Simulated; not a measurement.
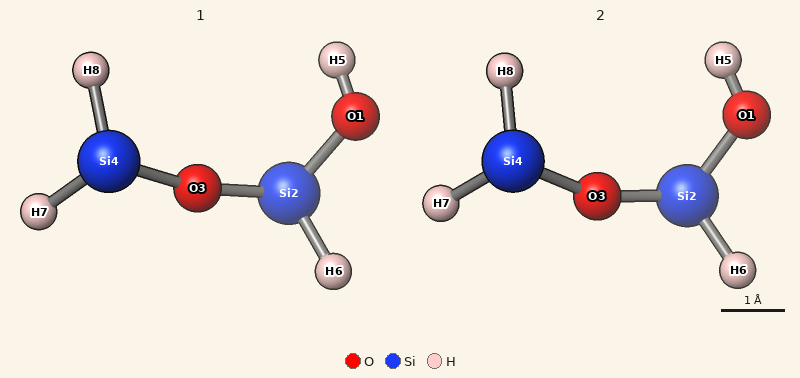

Two geometries of Si₂H₄O₂, drawn at one scale. One is the start of a relaxation, the other its converged end. The picture is a ball-and-stick view, seen from a free direction.

Method: RKS PBE0-D4/def2-TZVP. (force threshold 0.005 eV/Å; at most 150 steps)

Which of the two is the end point?

Answer. Structure 2 is the relaxed one. The start comes from PBE-D4/def2-SVP. Over 17 accepted moves (20 points after the start) the energy falls by 2.29 kcal/mol. The largest force component goes from 0.93 to 0.0041 eV/Å. The line search rejected the trial steps at points 3, 5, 19 of the run, counted from 0. The largest move after the best rigid fit is that of H5, 0.24 Å. By element the largest moves are H 0.24 Å, O 0.15 Å, Si 0.10 Å. Some distances before and after: Si2–O3 1.656 → 1.590 Å, O1–Si2 1.680 → 1.631 Å, Si2–H6 1.506 → 1.481 Å, Si4–H7 1.517 → 1.501 Å. Bond angles that change, for instance: Si2–O3–Si4 168.0° → 159.0°, O3–Si2–H6 109.1° → 113.5°, Si2–O1–H5 116.0° → 119.1°. The run took 70 s on 2 threads of Arm Neoverse V1, on a shared host.
